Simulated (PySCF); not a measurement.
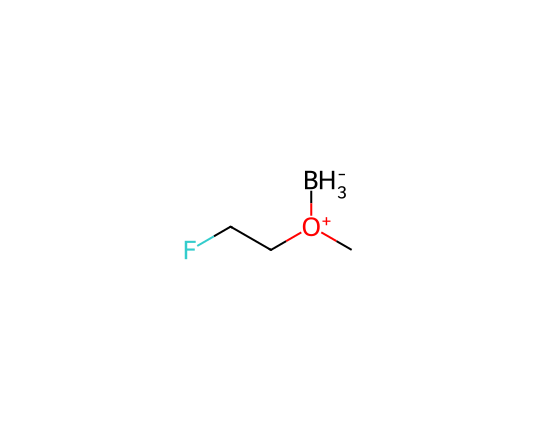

Source: calculation with PySCF.

Skeletal drawing of a molecule.

Give its SMILES.

Answer. [BH3-][O+](C)CCF

What is the molecular formula?

Answer. C3H10BFO.

An optimisation with PBE0-D3(BJ)/def2-SVP gave a structure of which point group?

Answer. C1. Other conformers may differ.

The PBE0-D3(BJ)/def2-SVP geometry optimisation behind this (16 atoms in its input) needed 33 s of wall time on one thread (processor not recorded).
